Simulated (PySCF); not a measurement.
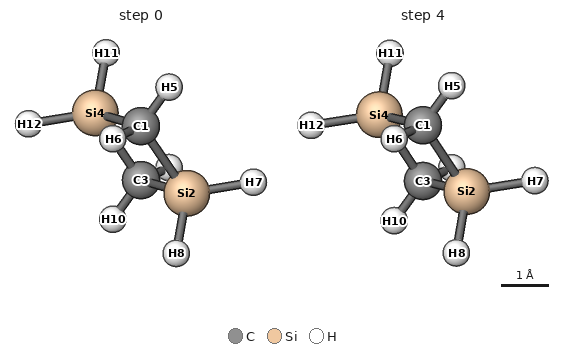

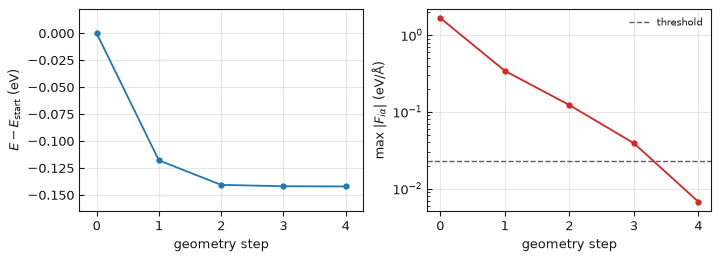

First and last geometry of a relaxation of C$_{2}$H$_{8}$Si$_{2}$, with the history of the run. A ball-and-stick model, seen from a free direction.

The start comes from GFN2-xTB.

Theory: PySCF, PBE0-D3(BJ)/def2-SVP geometry optimisation, gas phase. 

**What do the curves and the structures tell?**

It converged. After 4 geometry steps the energy has fallen by 0.142 eV. The largest force component goes from 1.7 to 0.0067 eV/Å. The largest moves after the best rigid fit, 0.062 Å, are those of Si atoms. By element the largest moves are Si 0.062 Å, H 0.044 Å, C 0.044 Å. Near-neighbour distances that change, for instance: H–Si 1.466 → 1.496 Å, C–H 1.087 → 1.101 Å, C–Si 1.919 → 1.906 Å. Among the angles between lasting bonds that change: C–Si–C 87.6° → 92.1°, Si–C–Si 92.4° → 87.9°.

Run time: the PBE0-D3(BJ)/def2-SVP geometry optimisation behind this (12 atoms in its input) took 17 s of wall time on one thread (processor not recorded).
